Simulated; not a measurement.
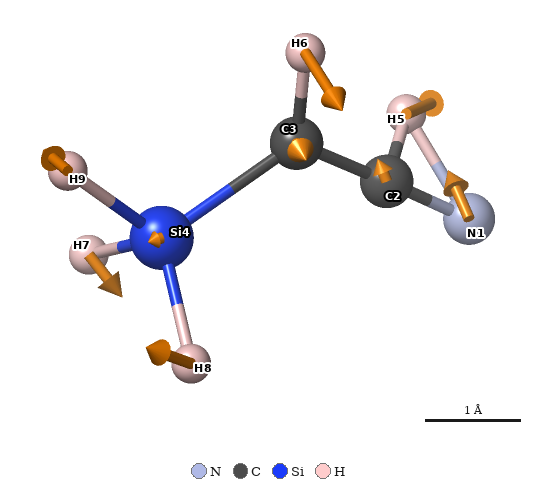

This is a relaxation of C$_{2}$H$_{5}$NSi. The starting structure is drawn; orange arrows show the displacements, at their true length. The two geometries are superimposed by the best rigid fit.

The picture is a ball-and-stick view, seen at a tilt.

The run was meant to prepare an end point of a later path (hydrogen shift) calculation, from a guessed geometry; whether the relaxed structure still is that end point isn't judged here.

Computed with RKS PBE/cc-pVDZ.

Input
```yaml
crystal:
  periodic: [false, false, false]
  atoms:
    - { symbol: "N", position_ang: [0.3234, 0.555, -2.2697] }
    - { symbol: C, position_ang: [0.2848, 0.5656, -1.1125] }
    - { symbol: C, position_ang: [0.2744, 0.5416, 0.1671] }
    - { symbol: Si, position_ang: [-0.379, -0.8312, 1.0562] }
    - { symbol: H, position_ang: [-0.21053, 1.45331, -1.50585] }
    - { symbol: H, position_ang: [0.7701, 1.345, 0.7536] }
    - { symbol: H, position_ang: [-1.8802, -0.9286, 0.7788] }
    - { symbol: H, position_ang: [0.2423, -2.1111, 0.7115] }
    - { symbol: H, position_ang: [-0.2901, -0.6138, 2.5629] }
basis:
  gaussian: { orbitals: cc-pVDZ }
hamiltonian:
  xc: pbe
relax:
  f_tol: 0.02
  max_steps: 50
```

Run as
```bash
dft run input.yaml --threads 2 --pin off --max-ram 3072MiB --backend cpu --events-out ev --progress --plain --runs-dir out
```

### Which element moves most?

Hydrogen: up to 1.00 Å, against 0.64 Å for nitrogen.

### What did the optimiser do to the structure, and how much energy did it gain?

Over 20 accepted moves (24 points after the start) the energy falls by 3.517 eV. Largest force component: 9.1 eV/Å at the start, 0.018 eV/Å at the end. The line search rejected the trial steps at points 10, 12, 19, 21 of the run, counted from 0. H6 moves most after the best rigid fit: 1.00 Å. By element the largest moves are H 1.00 Å, N 0.64 Å, C 0.41 Å, Si 0.17 Å. Some distances before and after: C2–H5 1.090 → 1.925 Å, N1–H5 1.294 → 1.034 Å, C3–Si4 1.761 → 1.877 Å, N1–C2 1.158 → 1.237 Å. Bonds break, among them: C2–H5 (1.09 → 1.93 Å). Bond angles that change, for instance: C2–N1–H5 52.4° → 115.6°, H7–Si4–H9 104.2° → 109.3°, N1–C2–C3 177.8° → 173.1°. Among other motions, groups turn about C3–Si4 by about 60°.

Cost: the PBE/cc-pVDZ relaxation behind this (9 atoms in its input) took 13 s on 2 threads of AMD EPYC 9R45 (Zen 5), with a peak memory of 0.14 GiB. The host was shared with other jobs. The program was a development build.
